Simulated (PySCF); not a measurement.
## NMR shielding calculation, with input and output: C3H6O

The run: NMR shielding calculation of C3H6O, SMILES C=CCO. Method and program: GIAO PBE0/pcSseg-1 NMR shielding, non-relativistic, IEF-PCM chloroform (PySCF 2.14.0).

The geometry comes from this level: PBE0-D3(BJ)/def2-SVP. Figures and captions count atoms from 1; the log counts them from 0 in places.

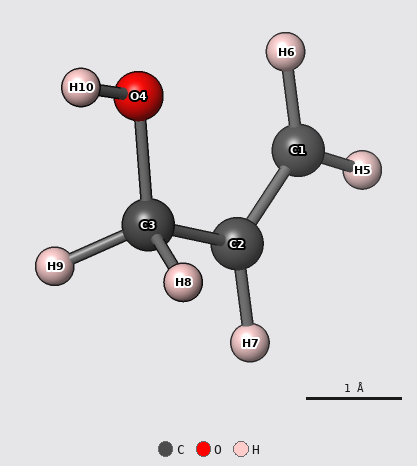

**Figure 1.** The input geometry (ball-and-stick view, seen at a tilt; atoms are numbered from 1 in the order of the input).

Input file:
```
{"job": {"xc": "PBE0", "basis": "pcSseg-1", "solvent": "chloroform", "kind": "nmr", "pop": false}, "charge": 0, "multiplicity": 1}
C     -1.503129     0.451072     0.293008
C     -0.625034    -0.510655     0.014497
C      0.857432    -0.353103     0.101638
O      1.194467     0.939083     0.510455
H     -2.578961     0.277728     0.211612
H     -1.160782     1.438949     0.609817
H     -0.968886    -1.501998    -0.303473
H      1.291564    -0.601681    -0.891241
H      1.246926    -1.125008     0.800570
H      2.151930     1.004813     0.553490
```

The first line tells a small driver script what to run in PySCF; the rest is the geometry in Å.

Launched with:
```bash
OMP_NUM_THREADS=1 python <driver script> task.json out
```

Output:
```
coarse grid: 8064 points
cycle   1  E = -192.7685833662  dE =  3.682e-01  |g| = 6.047e-01  |ddm| = 2.628e+00
cycle   2  E = -192.7209815430  dE =  4.760e-02  |g| = 8.042e-01  |ddm| = 1.027e+00
cycle   3  E = -192.8378459431  dE = -1.169e-01  |g| = 6.005e-02  |ddm| = 6.322e-01
cycle   4  E = -192.8384656672  dE = -6.197e-04  |g| = 2.666e-02  |ddm| = 5.704e-02
cycle   5  E = -192.8386320945  dE = -1.664e-04  |g| = 7.149e-03  |ddm| = 2.237e-02
cycle   6  E = -192.8386424766  dE = -1.038e-05  |g| = 2.837e-03  |ddm| = 6.278e-03
cycle   7  E = -192.8386444767  dE = -2.000e-06  |g| = 1.120e-04  |ddm| = 2.073e-03
final grid: 77064 points
cycle   8  E = -192.8725810168  dE = -1.692e-05  |g| = 7.722e-03  |ddm| = 1.723e-02
cycle   9  E = -192.8725750043  dE =  6.012e-06  |g| = 9.729e-03  |ddm| = 1.118e-02
cycle  10  E = -192.8725935230  dE = -1.852e-05  |g| = 8.908e-04  |ddm| = 6.270e-03
cycle  11  E = -192.8725936883  dE = -1.653e-07  |g| = 1.029e-04  |ddm| = 6.733e-04
cycle  12  E = -192.8725936895  dE = -1.170e-09  |g| = 7.585e-05  |ddm| = 1.112e-04
cycle  13  E = -192.8725936909  dE = -1.407e-09  |g| = 1.093e-05  |ddm| = 5.916e-05
cycle  14  E = -192.8725936909  dE = -2.615e-11  |g| = 1.303e-06  |ddm| = 9.383e-06
```

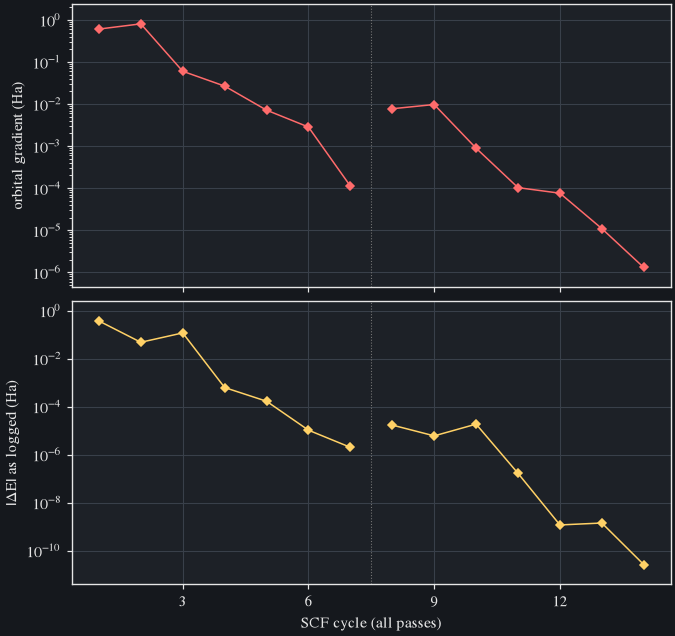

**Figure 2.** Convergence of the self-consistent field: orbital gradient and size of the energy change against the SCF cycle. The dotted line marks the change from a coarse to the final integration grid. The first 7 cycles use a coarse grid, the final grid takes over at cycle 8, and the field converges after 14 cycles in all.

```
converged SCF energy = -192.8725936909

GIAO shielding tensors (ppm)
atom      isotropic    diamagn.    paramagn.     s11        s22        s33       span
  0 C       66.833     254.181    -187.348    -50.778     73.255    178.022    228.800
  1 C       38.146     256.723    -218.577    -86.053     51.246    149.245    235.298
  2 C      119.190     242.684    -123.494     97.701    109.643    150.227     52.527
  3 O      320.563     389.024     -68.461    283.175    299.679    378.835     95.660
  4 H       25.756      28.915      -3.159     23.087     25.242     28.937      5.850
  5 H       25.484      30.506      -5.022     22.751     23.899     29.801      7.050
  6 H       25.063      30.473      -5.410     24.034     24.060     27.095      3.060
  7 H       26.793      28.786      -1.993     22.438     25.975     31.965      9.527
  8 H       26.792      28.372      -1.580     22.440     25.972     31.963      9.523
  9 H       30.233      30.226       0.007     20.455     26.437     43.807     23.352
```

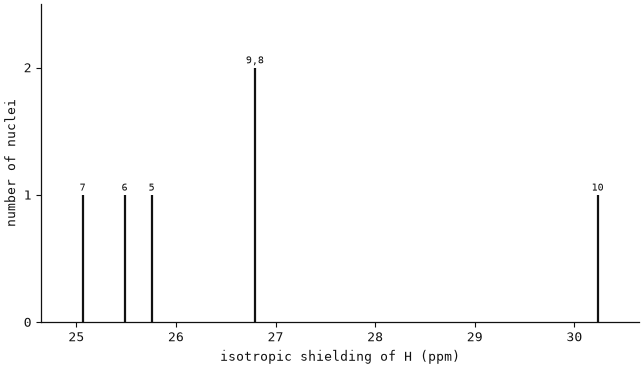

**Figure 3.** Isotropic shieldings of the hydrogen nuclei in this fixed geometry, labelled by atom number; shielding grows to the right, so chemical shift grows to the left. The least shielded is H7 (25.1 ppm), the most shielded H10 (30.2 ppm).

Summary:

| quantity | value |
| --- | --- |
| outcome | converged |
| total energy | −192.872594 hartree |
| HOMO | −7.24 eV |
| LUMO | 0.53 eV |
| dipole moment | 2.36 D |
| isotropic shielding, C | 38.1 to 119.2 ppm |
| isotropic shielding, O | 320.6 ppm |
| isotropic shielding, H | 25.1 to 30.2 ppm |
| hardware | 1 CPU thread, shared host |
| wall time | 4.3 s |
| peak memory | 0.48 GiB |

Hardware: one thread of Arm Neoverse V1. The machine was shared with other jobs.
